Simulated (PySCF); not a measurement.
```tsv
atom	x (Å)	y (Å)	z (Å)
C	3.2181	1.2819	-0.6086
C	2.9688	-0.0160	-0.4089
C	1.9615	-0.5709	0.5368
Ge	0.3200	-1.0869	-0.4271
C	-1.2911	-1.2864	0.7012
C	-1.6077	0.2073	0.4195
C	-3.0811	0.5746	0.3822
C	-0.8190	0.4512	-0.8957
H	2.7020	2.0595	-0.0353
H	3.9486	1.6131	-1.3504
H	3.5141	-0.7506	-1.0160
H	2.3431	-1.4611	1.0622
H	1.6662	0.1723	1.2941
H	0.6430	-2.1562	-1.4944
H	-1.2255	-1.5788	1.7590
H	-2.0182	-1.9477	0.2009
H	-1.1210	0.8036	1.2129
H	-3.2223	1.6460	0.1678
H	-3.6024	0.0043	-0.4045
H	-3.5766	0.3526	1.3410
H	-0.3856	1.4529	-1.0277
H	-1.4356	0.2181	-1.7798
```

Geometry: PBE0-D3(BJ)/def2-SVP.

Level of theory: B3LYP/def2-SVPD, SCF density, gas phase (PySCF).

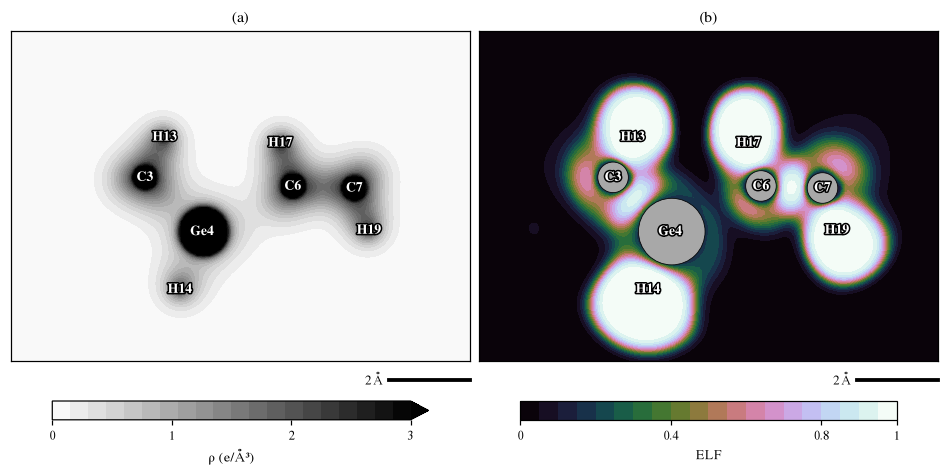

C$_{7}$H$_{14}$Ge. (a) electron density; (b) ELF on the plane of atoms C7, C6 and H17. Grey discs cover the atomic cores in the ELF map.

Describe what can be read from this map.

The plane passes through C, Ge and H nuclei. C–Ge (1.97 Å): the density is about 0.85 e/Å³ at the midpoint; the ELF peaks at about 0.90 in the valence shell of C, 0.7 Å from its nucleus, and is about 0.70 at the midpoint. C–H (1.10 Å): ρ at the midpoint is about 1.9 e/Å³; the ELF climbs to about 1 towards the hydrogen, as it does in any bond to H; a covalent bond by its length. Ge–H (1.55 Å): ρ is about 1 e/Å³ halfway; the ELF climbs to about 1 towards the hydrogen.

Timing: the TDDFT B3LYP/def2-SVPD run behind this (22 atoms in its input) took 16 min of wall time on one thread of Arm Neoverse N1, with a peak memory of 1.4 GiB. The host was shared, so the time is rough.
